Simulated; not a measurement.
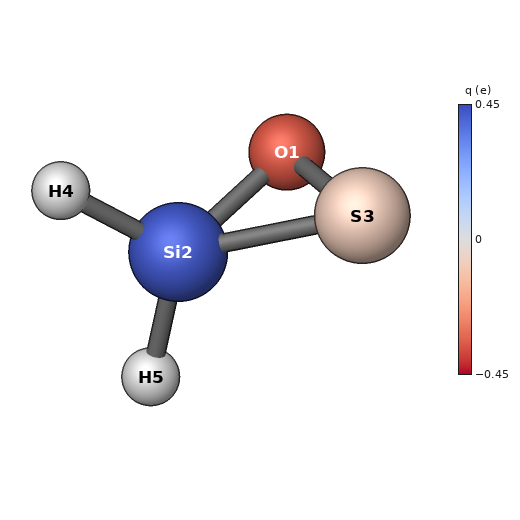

Atoms are coloured by their Mulliken charges. Computed geometry: PBE0-D4/def2-TZVP optimisation. No frequency run is at hand to confirm it as a minimum. Level of theory: RKS PBE0-D4/def2-TZVP.

List the Mulliken charges.

```tsv
atom	value (e)
O1	−0.34
Si2	0.42
S3	−0.08
H4	0.00
H5	0.00
```

Mulliken values depend strongly on the basis set and can even reverse the polarity of a bond.

Timing: the PBE0-D4/def2-TZVP relaxation behind this (5 atoms in its input) took 9.5 s of wall time on 2 threads of Arm Neoverse V2. The host was shared, so the time is rough. The program was a development build.
